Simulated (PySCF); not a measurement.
NS (charge +1): geometry relaxation

The run: geometry relaxation of NS (Mononitrogen monosulfide), charge +1. Method and program: HF/6-31G*, RHF (PySCF 2.14.0).

The atoms were displaced at random from an optimised geometry. The geometry is that of the parent species in another charge or spin state.

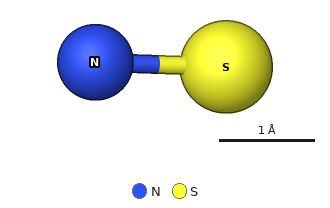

*The input geometry (ball-and-stick view, seen at a tilt).*

The input (input.py):
```python
import numpy
from pyscf import gto, symm
from pyscf.hessian import thermo
from pyscf.geomopt.geometric_solver import kernel as optimise

mol = gto.M(
    atom='''
N      0.000835     0.008458     0.029967
S     -0.003237     0.053666     2.785156
''',
    unit='bohr',
    max_memory=1860,
    basis='6-31g*',
    verbose=3,
    charge=1,
)

mf = mol.RHF()
mf.conv_tol = 1e-10
mf = mf.newton()
converged, mol_eq = optimise(mf, maxsteps=80)
print('converged:', converged)
print(mol_eq.tostring())

mf.reset(mol_eq)
mol = mol_eq
mf.kernel()
e_final = mf.e_tot
print('E(%s) = %.9f' % ('HF', e_final))
hess = mf.Hessian().kernel()
modes = thermo.harmonic_analysis(mol, hess)
print('frequencies (1/cm)', numpy.round(modes['freq_wavenumber'], 1))
symm.geom.TOLERANCE = 1e-3  # for the symmetry number
th = thermo.thermo(mf, modes['freq_au'], 298.15, 101325)
thermo.dump_thermo(mol, th)
```

Launch command:
```bash
OMP_NUM_THREADS=1 python input.py
```

The program's output:
```
#|     Arguments passed to driver run_optimizer():      |#
customengine              <pyscf.geomopt.geometric_solver.PySCFEngine object>
maxiter                   80
----------------------------------------------------------
Custom engine selected.
Bonds will be generated from interatomic distances less than 1.20 times sum of covalent radii
6 internal coordinates being used (instead of 6 Cartesians)
Internal coordinate system (atoms numbered from 1):
Distance 1-2
Translation-X 1-2
Translation-Y 1-2
Translation-Z 1-2
Rotation-A 1-2
Rotation-B 1-2
Rotation-C 1-2
<class 'geometric.internal.Distance'> : 1
<class 'geometric.internal.TranslationX'> : 1
<class 'geometric.internal.TranslationY'> : 1
<class 'geometric.internal.TranslationZ'> : 1
<class 'geometric.internal.RotationA'> : 1
<class 'geometric.internal.RotationB'> : 1
<class 'geometric.internal.RotationC'> : 1
> ===== Optimization Info: ====
> Job type: Energy minimization
> Maximum number of optimization cycles: 80
> Initial / maximum trust radius (Angstrom): 0.100 / 0.300
> Convergence Criteria:
> Will converge when all 5 criteria are reached:
>  |Delta-E| < 1.00e-06
>  RMS-Grad  < 3.00e-04
>  Max-Grad  < 4.50e-04
>  RMS-Disp  < 1.20e-03
>  Max-Disp  < 1.80e-03
> === End Optimization Info ===

Geometry optimization cycle 1
Cartesian coordinates (Angstrom)
 Atom        New coordinates             dX        dY        dZ
   N   0.000442   0.004476   0.015858    0.000000  0.000000  0.000000
   S  -0.001713   0.028399   1.473841    0.000000  0.000000  0.000000
converged SCF energy = -451.557299416016
--------------- SecondOrderRHF_Scanner gradients ---------------
         x                y                z
0 N     0.0001612390    -0.0017901016    -0.1090972433
1 S    -0.0001612390     0.0017901016     0.1090972433
----------------------------------------------
cycle 1: E = -451.557299416  dE = -451.557  norm(grad) = 0.154308
Step    0 : Gradient = 1.091e-01/1.091e-01 (rms/max) Energy = -451.5572994160
Hessian Eigenvalues: 5.00000e-02 5.00000e-02 5.00000e-02 ... 5.00000e-02 5.00000e-02 9.23773e-01

Geometry optimization cycle 2
Cartesian coordinates (Angstrom)
 Atom        New coordinates             dX        dY        dZ
   N   0.000396   0.004989   0.047106   -0.000046  0.000513  0.031248
   S  -0.001667   0.027886   1.442593    0.000046 -0.000513 -0.031248
converged SCF energy = -451.564035305598
--------------- SecondOrderRHF_Scanner gradients ---------------
         x                y                z
0 N    -0.0000027601     0.0000306428     0.0018675189
1 S     0.0000027601    -0.0000306428    -0.0018675189
----------------------------------------------
cycle 2: E = -451.564035306  dE = -0.00673589  norm(grad) = 0.00264143
Step    1 : Displace = 3.125e-02/3.125e-02 (rms/max) Trust = 1.000e-01 (=) Grad = 1.868e-03/1.868e-03 (rms/max) E (change) = -451.5640353056 (-6.736e-03) Quality = 1.045
Hessian Eigenvalues: 5.00000e-02 5.00000e-02 5.00000e-02 ... 5.00000e-02 5.00000e-02 9.39586e-01

Geometry optimization cycle 3
Cartesian coordinates (Angstrom)
 Atom        New coordinates             dX        dY        dZ
   N   0.000396   0.004980   0.046580    0.000001 -0.000009 -0.000526
   S  -0.001668   0.027895   1.443119   -0.000001  0.000009  0.000526
converged SCF energy = -451.564036806795
--------------- SecondOrderRHF_Scanner gradients ---------------
         x                y                z
0 N     0.0000005248    -0.0000058259    -0.0003550570
1 S    -0.0000005248     0.0000058259     0.0003550570
----------------------------------------------
cycle 3: E = -451.564036807  dE = -1.5012e-06  norm(grad) = 0.000502195
Step    2 : Displace = 5.260e-04/5.260e-04 (rms/max) Trust = 1.414e-01 (+) Grad = 3.551e-04/3.551e-04 (rms/max) E (change) = -451.5640368068 (-1.501e-06) Quality = 0.809
Hessian Eigenvalues: 5.00000e-02 5.00000e-02 5.00000e-02 ... 5.00000e-02 5.00000e-02 1.11822e+00

Geometry optimization cycle 4
Cartesian coordinates (Angstrom)
 Atom        New coordinates             dX        dY        dZ
   N   0.000396   0.004981   0.046664   -0.000000  0.000001  0.000084
   S  -0.001667   0.027893   1.443035    0.000000 -0.000001 -0.000084
converged SCF energy = -451.564036863336
--------------- SecondOrderRHF_Scanner gradients ---------------
         x                y                z
0 N     0.0000000013    -0.0000000145    -0.0000008824
1 S    -0.0000000013     0.0000000145     0.0000008824
----------------------------------------------
cycle 4: E = -451.564036863  dE = -5.65408e-08  norm(grad) = 1.24802e-06
```

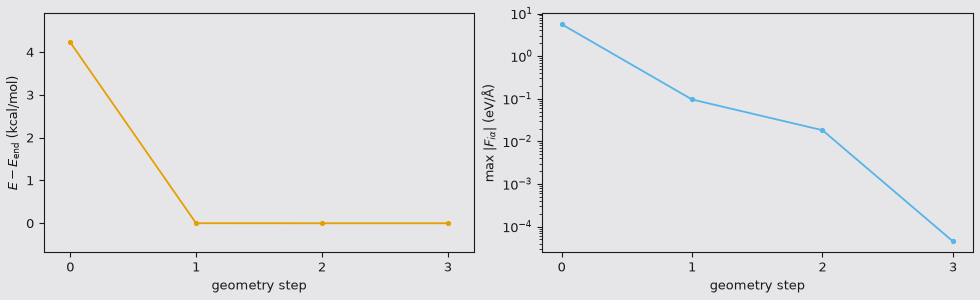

*Progress of the relaxation, step by step (steps are counted from 0).*

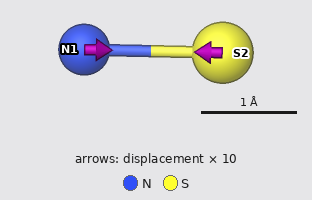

*The starting structure with the displacements as pink arrows, magnified 10 times (ball-and-stick view, seen at a tilt). The two geometries are laid on each other by the best rigid fit.*

The largest moves after the best rigid fit, 0.031 Å, are those of N1 and S2. Largest moves by element: S 0.031 Å, N 0.031 Å. Among the contacts that change: N1–S2 1.458 → 1.397 Å. Over 3 geometry steps the energy falls by 4.23 kcal/mol. The largest force component goes from 5.6 to under 0.0001 eV/Å. (Atoms are counted from 1 in the order of the input.)

```
Step    3 : Displace = 8.402e-05/8.402e-05 (rms/max) Trust = 2.000e-01 (+) Grad = 8.825e-07/8.825e-07 (rms/max) E (change) = -451.5640368633 (-5.654e-08) Quality = 1.003
Hessian Eigenvalues: 5.00000e-02 5.00000e-02 5.00000e-02 ... 5.00000e-02 5.00000e-02 1.11822e+00
Converged! =D

converged: True
N           0.00039633        0.00498125        0.04666379
S          -0.00166742        0.02789335        1.44303515
converged SCF energy = -451.564036863336
E(HF) = -451.564036863
frequencies (1/cm) [1739.2]
temperature 298.1500 [K]
pressure 101325.00 [Pa]
Rotational constants [GHz] inf 26.58146 26.58146
Symmetry number 1
Zero-point energy (ZPE) 0.00396 [Eh]   10402.945 [J/mol]
                           tot       elec      trans        rot        vib
Entropy [J/mol/K]       210.194      0.000    156.514     53.662      0.018
Cv [J/mol/K]             20.919      0.000     12.472      8.314      0.133
Cp [J/mol/K]             29.233      0.000     20.786      8.314      0.133
Internal energy [J/mol]                      3718.434   2478.956  10407.658
Internal energy [Eh]   -451.55771  -451.56404
Enthalpy [J/mol]                             6197.391   2478.956  10407.658
Enthalpy [Eh]          -451.55677
Gibbs free energy [J/mol]                  -40467.140 -13520.462  10402.384
Gibbs free energy [Eh] -451.58064
```

Trajectory as extended XYZ (Å, eV, eV/Å), 4 frames, from step=0 to step=3:
```
2
Properties=species:S:1:pos:R:3:forces:R:3 step=0 energy=-12287.50009
N     0.0004    0.0045    0.0159   -0.0083   0.0921   5.6100
S    -0.0017    0.0284    1.4738    0.0083  -0.0921  -5.6100
2
Properties=species:S:1:pos:R:3:forces:R:3 step=1 energy=-12287.68338
N     0.0004    0.0050    0.0471    0.0001  -0.0016  -0.0960
S    -0.0017    0.0279    1.4426   -0.0001   0.0016   0.0960
2
Properties=species:S:1:pos:R:3:forces:R:3 step=2 energy=-12287.68342
N     0.0004    0.0050    0.0466    0.0000   0.0003   0.0183
S    -0.0017    0.0279    1.4431    0.0000  -0.0003  -0.0183
2
Properties=species:S:1:pos:R:3:forces:R:3 step=3 energy=-12287.68342
N     0.0004    0.0050    0.0467    0.0000   0.0000   0.0000
S    -0.0017    0.0279    1.4430    0.0000   0.0000   0.0000
```

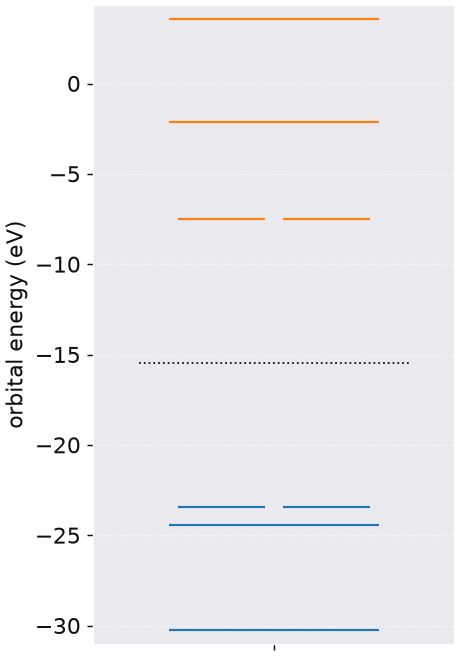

*Orbital energies near the frontier; the dotted line parts filled from empty levels, and levels within 0.02 eV of each other stand side by side.*

Highest filled −23.43 eV, lowest empty −7.47 eV, 15.96 eV apart.

Results in brief:

- outcome: converged
- total energy: −451.564037 hartree
- basis functions: 32
- HOMO: −23.43 eV
- LUMO: −7.47 eV
- zero-point energy: 0.003962 hartree
- wavenumbers, lowest and highest: 1739 cm⁻¹
- hardware: 1 thread of Intel Xeon (Granite Rapids), 96 GiB of memory available, shared host
- wall time: 3.9 s
- peak memory: 0.13 GiB

Remarks:

The record of the run, not the program, notes: dipole of an ion depends on the origin.
